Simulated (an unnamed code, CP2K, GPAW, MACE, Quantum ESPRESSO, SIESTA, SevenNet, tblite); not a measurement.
# Random packing of Li52Si48 (at. %) (94 atoms) in CP2K

Wanted: CP2K inputs and outputs for random packing of Li52Si48 (at. %) (94 atoms), checked against a plane-wave reference.

Method: the method is named at each step, in CP2K 2026.2.

## 1. The starting structure

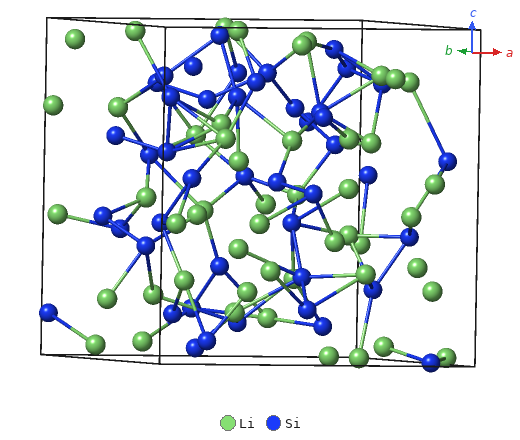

The cell as given, slightly off an axis (lithium green, silicon blue). Bonds to atoms that aren't drawn are left out. Some periodic images of atoms are drawn too.

The cell holds 94 atoms: 49 Li and 45 Si. Its edges and angles: a = 12.109 Å, b = 12.109 Å, c = 12.109 Å, α = 90.0°, β = 90.0°, γ = 90.0°. 94 atoms (49 Li, 45 Si) packed at random in a cube at 1.5 g/cm³ and pushed apart as soft spheres; a start for melting by ab initio MD, not an equilibrated structure. Then every atom was moved at random, 0.05 Å r.m.s. a Cartesian component.

The yardstick, on the same geometry:

| Property | Result |
| --- | --- |
| method | Kohn-Sham DFT, PBE, PAW, plane waves (unnamed code); cutoff 420 eV, Γ point, fermi-dirac smearing of 0.05 eV; PAW set soft_2 |
| r.m.s. force component | 0.9755 eV/Å |
| longest force | 8.372 eV/Å |
| pressure | 2.158 GPa |
| SCF cycles | 9 |
| time | 21 s on 4 threads of Arm Neoverse V1, shared host |
| CPU time | 74 s |

## 2. PBE, DZVP-MOLOPT-SR, 800/50 Ry, diagonalisation

Method: Kohn-Sham DFT, PBE, GTH-PBE pseudopotentials, Gaussian and plane waves, DZVP-MOLOPT-SR-GTH, diagonalisation.

Contents of input.inp:

```
&GLOBAL
  PROJECT cell
  RUN_TYPE ENERGY_FORCE
  PRINT_LEVEL LOW
&END GLOBAL
&FORCE_EVAL
  METHOD QS
  STRESS_TENSOR ANALYTICAL
  &DFT
    BASIS_SET_FILE_NAME BASIS_MOLOPT
    POTENTIAL_FILE_NAME GTH_POTENTIALS
    &MGRID
      CUTOFF 800
      REL_CUTOFF 50
      NGRIDS 5
    &END MGRID
    &QS
      EPS_DEFAULT 1.0E-12
    &END QS
    &SCF
      SCF_GUESS ATOMIC
      EPS_SCF 5.0E-06
      MAX_SCF 200
      ADDED_MOS 39
      &DIAGONALIZATION
        ALGORITHM STANDARD
      &END DIAGONALIZATION
      &SMEAR ON
        METHOD FERMI_DIRAC
        ELECTRONIC_TEMPERATURE [K] 580
      &END SMEAR
      &MIXING
        METHOD BROYDEN_MIXING
        ALPHA 0.15
        NBROYDEN 12
      &END MIXING
      &PRINT
        &RESTART OFF
        &END RESTART
      &END PRINT
    &END SCF
    &XC
      &XC_FUNCTIONAL PBE
      &END XC_FUNCTIONAL
    &END XC
    &PRINT
      &MULLIKEN ON
      &END MULLIKEN
      &HIRSHFELD ON
        SHAPE_FUNCTION DENSITY
      &END HIRSHFELD
      &MO ON
        EIGENVALUES T
        OCCUPATION_NUMBERS T
        MO_INDEX_RANGE 153 176
        &EACH
          QS_SCF 0
        &END EACH
        ADD_LAST NUMERIC
      &END MO
    &END PRINT
  &END DFT
  &SUBSYS
    &CELL
      A 12.10910 0.00000 0.00000
      B 0.00000 12.10910 0.00000
      C 0.00000 0.00000 12.10910
    &END CELL
    &COORD
      SCALED
      Li 0.50602 0.84111 0.97862
      Li 0.81145 0.58231 0.37229
      Li 0.54227 0.28813 0.94192
      Li 0.07074 0.72936 0.03728
      Li 0.42876 0.21769 0.27234
      Li 0.56099 0.40688 0.65577
      Li 0.46433 0.96132 0.65571
      Li 0.99574 0.23137 0.02001
      Li 0.27125 0.19712 0.66543
      Li 0.04213 0.56186 0.17803
      Li 0.04558 0.00084 0.41685
      Li 0.78711 0.20501 0.05212
      Li 0.67417 0.88870 0.11731
      Li 0.95419 0.24741 0.21607
      Li 0.57266 0.09622 0.02462
      Li 0.12148 0.12670 0.24519
      Li 0.43272 0.80230 0.43667
      Li 0.33504 0.27733 0.98377
      Li 0.87249 0.49282 0.84891
      Li 0.76359 0.30596 0.26336
      Li 0.84165 0.07845 0.29011
      Li 0.69178 0.70371 0.48802
      Li 0.34591 0.09642 0.41573
      Li 0.45344 0.56773 0.58944
      Li 0.27187 0.86926 0.04492
      Li 0.33277 0.58980 0.42928
      Li 0.86070 0.53744 0.64748
      Li 0.78451 0.40565 0.01272
      Li 0.24701 0.71892 0.18764
      Li 0.29949 0.06735 0.21426
      Li 0.06556 0.93409 0.93850
      Li 0.02227 0.99305 0.74000
      Li 0.91423 0.75612 0.34175
      Li 0.40059 0.41659 0.33329
      Li 0.06146 0.41718 0.97734
      Li 0.88654 0.29203 0.83505
      Li 0.88107 0.04859 0.53908
      Li 0.23377 0.75742 0.47511
      Li 0.61783 0.18377 0.36238
      Li 0.64940 0.53385 0.94733
      Li 0.69696 0.98079 0.45196
      Li 0.75658 0.06530 0.85030
      Li 0.43157 0.52128 0.14206
      Li 0.32905 0.38846 0.70366
      Li 0.67773 0.23690 0.66576
      Li 0.90168 0.29692 0.43515
      Li 0.66255 0.64293 0.24038
      Li 0.15495 0.79917 0.74116
      Li 0.74041 0.39950 0.51460
      Si 0.15487 0.30900 0.14162
      Si 0.43410 0.53869 0.78088
      Si 0.58633 0.69259 0.84917
      Si 0.08086 0.22365 0.41350
      Si 0.95812 0.45971 0.37168
      Si 0.58162 0.85456 0.53817
      Si 0.46973 0.28469 0.53535
[... 34 atom lines left out ...]
      Si 0.01066 0.97072 0.12458
      Si 0.13438 0.11652 0.88102
      Si 0.14294 0.32477 0.78448
      Si 0.28202 0.45124 0.03735
    &END COORD
    &KIND Li
      BASIS_SET DZVP-MOLOPT-SR-GTH-q3
      POTENTIAL GTH-PBE-q3
    &END KIND
    &KIND Si
      BASIS_SET DZVP-MOLOPT-SR-GTH-q4
      POTENTIAL GTH-PBE-q4
    &END KIND
  &END SUBSYS
  &PRINT
    &FORCES ON
    &END FORCES
    &STRESS_TENSOR ON
    &END STRESS_TENSOR
  &END PRINT
&END FORCE_EVAL
```

The run is started by

```console
> OMP_NUM_THREADS=2 cp2k.psmp -i input.inp > output.txt
```

Numbers of over 12 decimals in the logs are rounded to 6 here.

What it wrote:

```text
CP2K| version string:                                       CP2K version 2026.2
 CP2K| Input file name                                                 input.inp
 GLOBAL| Basis set file name                                        BASIS_MOLOPT
 GLOBAL| Potential file name                                      GTH_POTENTIALS
 GLOBAL| Run type                                                   ENERGY_FORCE
 GLOBAL| Total number of message passing processes                             1
 GLOBAL| Number of threads for this process                                    2
 TOTAL NUMBERS AND MAXIMUM NUMBERS
  Total number of            - Atomic kinds:                                   2
                             - Atoms:                                         94
                             - Shell sets:                                    94
                             - Shells:                                       421
                             - Primitive Cartesian functions:                425
                             - Cartesian basis functions:                    924
                             - Spherical basis functions:                    879
  Maximum angular momentum of- Orbital basis functions:                        2
                             - Local part of the GTH pseudopotential:          6
                             - Non-local part of the GTH pseudopotential:      2
 SCF PARAMETERS         Density guess:                                    ATOMIC
                        max_scf:                                             200
                        eps_scf:                                        5.00E-06
                        added MOs                                        39    0
                        Mixing method:                            BROYDEN_MIXING
                                                charge density mixing in g-space
                        Smear method:                                FERMI_DIRAC
                        Electronic temperature [K]:                        580.0
                        Electronic temperature [a.u.]:                  1.84E-03
                        Accuracy threshold:                             1.00E-10
 Extrapolation method: initial_guess
 Number of electrons:                                                        327
 Number of occupied orbitals:                                                164
 Number of molecular orbitals:                                               203
 Number of orbital functions:                                                879
 Number of independent orbital functions:                                    879
 SCF WAVEFUNCTION OPTIMIZATION
  Step     Update method      Convergence         Total energy    Change
     1 NoMix/Diag. 0.15E+00     1.05795208      -548.2408694067 -5.48E+02
     2 Broy./Diag. 0.15E+00     0.16695423      -543.8167081365  4.42E+00
     3 Broy./Diag. 0.15E+00     0.08175019      -543.1972208622  6.19E-01
     4 Broy./Diag. 0.15E+00     0.03937572      -543.1829255201  1.43E-02
[...]
16 Broy./Diag. 0.15E+00     0.00000935      -541.7031147992 -2.69E-04
    17 Broy./Diag. 0.15E+00     0.00000436      -541.7032381696 -1.23E-04
  *** SCF run converged in    17 steps ***
  Electronic density on regular grids:       -326.9999999999        0.0000000001
  Core density on regular grids:              326.9999999993       -0.0000000007
  Total charge density on r-space grids:       -0.0000000006
  Total charge density g-space grids:          -0.0000000006
  Overlap energy of the core charge distribution:               1.20363e-08
  Self energy of the core charge distribution:               -772.619167
  Core Hamiltonian energy:                                    112.776610
  Hartree energy:                                             261.607339
  Exchange-correlation energy:                               -143.456349
  Electronic entropic energy:                                  -0.011671
  Fermi energy:                                                 0.112756
  Total energy:                                              -541.703238
  Total energy (extrapolated to T->0):                       -541.697403
 MO| EIGENVALUES AND OCCUPATION NUMBERS
 MO|
 MO|  Index      Eigenvalue [a.u.]        Eigenvalue [eV]             Occupation
 MO|    153               0.091204               2.481774               1.999984
 MO|    154               0.091864               2.499749               1.999977
 MO|    155               0.093199               2.536075               1.999952
[...]
MO|    175               0.134213               3.652109               0.000017
 MO|    176               0.135725               3.693271               0.000007
 MO| Sum:                                                             327.000000
 MO| E(Fermi):            0.112756 a.u.          3.068251 eV
 !-----------------------------------------------------------------------------!
                     Mulliken Population Analysis
 #  Atom  Element  Kind  Atomic population                           Net charge
       1     Li       1          2.925066                              0.074934
       2     Li       1          2.810104                              0.189896
       3     Li       1          2.752345                              0.247655
[...]
93     Si       2          4.092829                             -0.092829
      94     Si       2          4.178119                             -0.178119
 # Total charge                            327.000000                  0.000000
 !-----------------------------------------------------------------------------!
 !-----------------------------------------------------------------------------!
                           Hirshfeld Charges
  #Atom  Element  Kind  Ref Charge     Population                    Net charge
      1       Li     1       3.000          2.998                         0.002
      2       Li     1       3.000          2.960                         0.040
      3       Li     1       3.000          2.878                         0.122
[...]
93       Si     2       4.000          4.014                        -0.014
     94       Si     2       4.000          4.095                        -0.095
  Total Charge                                                           -0.000
 !-----------------------------------------------------------------------------!
 ENERGY| Total FORCE_EVAL ( QS ) energy [hartree]           -541.703298
 FORCES| Atomic forces [hartree/bohr]
 FORCES|   Atom     x               y               z               |f|
 FORCES|      1 -1.21113521E-02  4.91040570E-03 -1.26087426E-02   1.81597721E-02
 FORCES|      2  3.56887263E-05  2.51462661E-03  1.02736244E-02   1.05769551E-02
 FORCES|      3  1.34708225E-03  6.82904038E-03 -1.32975233E-02   1.50091489E-02
[...]
FORCES|     93 -1.58147187E-02 -1.83413193E-02  5.00558952E-02   5.56066720E-02
 FORCES|     94 -3.41586552E-02  3.87946914E-03  4.73446713E-03   3.47027259E-02
 FORCES| Sum    -5.39208190E-06  5.77350766E-07  4.19840074E-06
 FORCES| Total atomic force                                       6.85816666E-06
 STRESS| Analytical stress tensor [bar]
 STRESS|                        x                   y                   z
 STRESS|      x        1.71095795215E+04   9.02566499720E+03  -2.39110944100E+03
 STRESS|      y        9.02566499720E+03   2.89949241500E+04  -2.30664748001E+03
 STRESS|      z       -2.39110944100E+03  -2.30664748001E+03   2.63869811792E+04
 STRESS| 1/3 Trace                                             2.41638282836E+04
```

Banners, paths, timers and routine set-up lines are dropped from the logs unmarked, and long logs keep their key lines alone; longer cuts are marked.

Numbers from this run, and their distance from the reference:

```
r.m.s. force component                  : 0.9776 eV/Å
r.m.s. difference of force components   : 39.84 meV/Å
longest difference of force vectors     : 153.9 meV/Å
force difference over r.m.s. force      : 4.084 %
slope of forces against the reference's : 1.001
correlation of force components         : 0.9992
pressure                                : 2.416 GPa
pressure difference                     : 0.2586 GPa
```

Length of the force difference by element (eV/Å):

| element | atoms | mean | most |
| --- | --- | --- | --- |
| Li | 49 | 0.067 | 0.15 |
| Si | 45 | 0.060 | 0.11 |

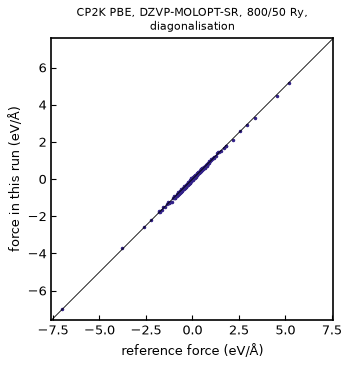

Force components against those of the reference; the line marks equality.

The surroundings of Si60, which bears the longest force, nearest first, numbered as they follow in the input and with coordinates relative to it.

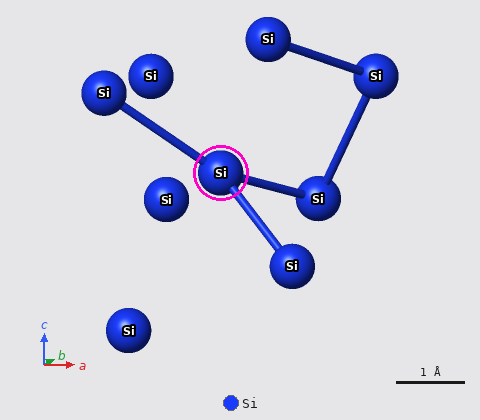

The atoms of the table, within 3.0 Å (arrows a, b, c point along x, y, z); some may hide others; the central atom is ringed.

| atom | x | y | z | distance (Å) | Hirshfeld charge (e) | Fx | Fy | Fz (eV/Å) |
| --- | --- | --- | --- | --- | --- | --- | --- | --- |
| Si60 | 0.00 | 0.00 | 0.00 | 0.00 | -0.02 | -6.99 | 0.30 | 4.45 |
| Si90 | 1.27 | -0.79 | -1.28 | 1.97 | -0.05 | 5.17 | -1.76 | -3.69 |
| Si75 | 1.13 | 1.63 | -0.53 | 2.06 | -0.05 | 2.13 | 3.28 | -1.50 |
| Si52 | -1.52 | -1.16 | 1.28 | 2.31 | -0.04 | 0.26 | -0.31 | -0.23 |
| Si89 | 1.00 | -1.24 | 2.16 | 2.68 | -0.04 | -1.70 | 0.03 | -0.11 |
| Si77 | 2.22 | 0.68 | 1.43 | 2.72 | -0.01 | 0.00 | 1.80 | 0.46 |
| Si71 | -1.49 | 1.95 | 1.20 | 2.73 | -0.04 | -0.17 | -0.02 | -0.80 |
| Si63 | -0.16 | -3.03 | -0.08 | 3.03 | -0.08 | -1.52 | -0.20 | 0.64 |
| Si55 | -1.58 | 0.80 | -2.48 | 3.05 | -0.09 | 0.30 | 0.02 | 1.20 |

Forces lie 4.1 % from the reference's.

## 3. PBE, TZVP-UZH, 800/50 Ry, diagonalisation

Method: Kohn-Sham DFT, PBE, GTH-PBE pseudopotentials, Gaussian and plane waves, TZVP-MOLOPT (UZH set), diagonalisation.

input.inp: that of step 2 with these lines changed.

```diff
@@ -9,4 +9,4 @@
   &DFT
-    BASIS_SET_FILE_NAME BASIS_MOLOPT
-    POTENTIAL_FILE_NAME GTH_POTENTIALS
+    BASIS_SET_FILE_NAME BASIS_MOLOPT_UZH
+    POTENTIAL_FILE_NAME POTENTIAL_UZH
     &MGRID
@@ -69,7 +69,30 @@
     &COORD
-      SCALED
-[... 94 atom lines left out: the same atoms as in the first run ...]
+      Li 6.12745 10.18509 11.85021
+      Li 9.82593 7.05125 4.50810
+      Li 6.56640 3.48899 11.40580
+      Li 0.85660 8.83189 0.45143
+      Li 5.19190 2.63603 3.29779
+      Li 6.79308 4.92695 7.94078
+      Li 5.62262 11.64072 7.94006
+      Li 12.05752 2.80168 0.24230
+      Li 3.28459 2.38695 8.05776
+      Li 0.51016 6.80362 2.15578
+      Li 0.55193 0.01017 5.04768
+      Li 9.53119 2.48249 0.63113
+      Li 8.16359 10.76136 1.42052
+      Li 11.55438 2.99591 2.61641
+      Li 6.93440 1.16514 0.29813
+      Li 1.47101 1.53422 2.96903
+      Li 5.23985 9.71513 5.28768
+      Li 4.05703 3.35822 11.91257
+      Li 10.56507 5.96761 10.27954
+      Li 9.24639 3.70490 3.18905
+[... 70 atom lines left out ...]
+      Si 0.12908 11.75455 1.50855
+      Si 1.62722 1.41095 10.66836
+      Si 1.73087 3.93267 9.49935
+      Si 3.41501 5.46411 0.45227
     &END COORD
     &KIND Li
-      BASIS_SET DZVP-MOLOPT-SR-GTH-q3
+      BASIS_SET TZVP-MOLOPT-PBE-GTH-q3
       POTENTIAL GTH-PBE-q3
@@ -77,3 +100,3 @@
     &KIND Si
-      BASIS_SET DZVP-MOLOPT-SR-GTH-q4
+      BASIS_SET TZVP-MOLOPT-PBE-GTH-q4
       POTENTIAL GTH-PBE-q4
```

What it wrote:

```text
CP2K| version string:                                       CP2K version 2026.2
 CP2K| Input file name                                                 input.inp
 GLOBAL| Basis set file name                                    BASIS_MOLOPT_UZH
 GLOBAL| Potential file name                                       POTENTIAL_UZH
 GLOBAL| Run type                                                   ENERGY_FORCE
 GLOBAL| Total number of message passing processes                             1
 GLOBAL| Number of threads for this process                                    2
 TOTAL NUMBERS AND MAXIMUM NUMBERS
  Total number of            - Atomic kinds:                                   2
                             - Atoms:                                         94
[... lines left out ...]
                        Smear method:                                FERMI_DIRAC
[... lines left out ...]
 Number of electrons:                                                        327
[... lines left out ...]
  Step     Update method    Convergence         Total energy    Change
[... lines left out ...]
  *** SCF run converged in    17 steps ***
[... lines left out ...]
  Fermi energy:                                                 0.112915
  Total energy:                                              -541.780216
  Total energy (extrapolated to T->0):                       -541.774327
[... lines left out ...]
 MO| E(Fermi):            0.112915 a.u.          3.072580 eV
[... lines left out ...]
 !-----------------------------------------------------------------------------!
 !-----------------------------------------------------------------------------!
                           Hirshfeld Charges
  #Atom  Element  Kind  Ref Charge     Population                    Net charge
      1       Li     1       3.000          2.992                         0.008
      2       Li     1       3.000          2.957                         0.043
      3       Li     1       3.000          2.878                         0.122
[...]
93       Si     2       4.000          4.015                        -0.015
     94       Si     2       4.000          4.099                        -0.099
  Total Charge                                                           -0.000
 !-----------------------------------------------------------------------------!
 ENERGY| Total FORCE_EVAL ( QS ) energy [hartree]           -541.780310
 FORCES| Atomic forces [hartree/bohr]
 FORCES|   Atom     x               y               z               |f|
 FORCES|      1 -1.23052776E-02  4.37523218E-03 -1.26035701E-02   1.81497243E-02
 FORCES|      2 -8.62379687E-04  2.33497186E-03  9.58822582E-03   9.90605203E-03
 FORCES|      3  1.05170153E-03  6.11378841E-03 -1.29201246E-02   1.43322749E-02
[...]
FORCES|     93 -1.46745416E-02 -1.80413620E-02  4.87676592E-02   5.40288580E-02
 FORCES|     94 -3.43836117E-02  3.60929909E-03  4.13415817E-03   3.48188319E-02
 FORCES| Sum    -5.91154748E-06  3.41893837E-07  3.79436551E-06
 FORCES| Total atomic force                                       7.03281555E-06
 STRESS| Analytical stress tensor [bar]
 STRESS|                        x                   y                   z
 STRESS|      x        1.36846050985E+04   8.73690456449E+03  -2.64633937763E+03
 STRESS|      y        8.73690456449E+03   2.60569122221E+04  -2.18002583710E+03
 STRESS|      z       -2.64633937763E+03  -2.18002583710E+03   2.35391125435E+04
 STRESS| 1/3 Trace                                             2.10935432880E+04
```

Compared with the plane-wave run:

| Item | Value |
| --- | --- |
| r.m.s. force component | 0.9704 eV/Å |
| r.m.s. difference of force components | 23.64 meV/Å |
| longest difference of force vectors | 135.3 meV/Å |
| force difference over r.m.s. force | 2.424 % |
| slope of forces against the reference's | 0.9945 |
| correlation of force components | 0.9997 |
| pressure | 2.109 GPa |
| pressure difference | -0.0484 GPa |

Against the first run (4.1 %), the force difference from the reference is 2.4 %, with 1108 basis functions against 879; this set comes with other potentials too, so the change isn't the basis's alone.

[end of part 1 of 2]

[Also dropped from logs without a mark: logging warnings of Python, and SIESTA's first energy breakdown and zero terms.]

[Logs are printed without paths, hosts, clocks, repeated set-up lines and the standing remarks that a program may print on its own settings, such as how far it seeks lower states.]

[Hosts, paths, dates, database ids (printed as entryN), source tags and the programs' standing remarks are cut or masked in the printed files.]

[This study's Quantum ESPRESSO runs used version 7.5.]
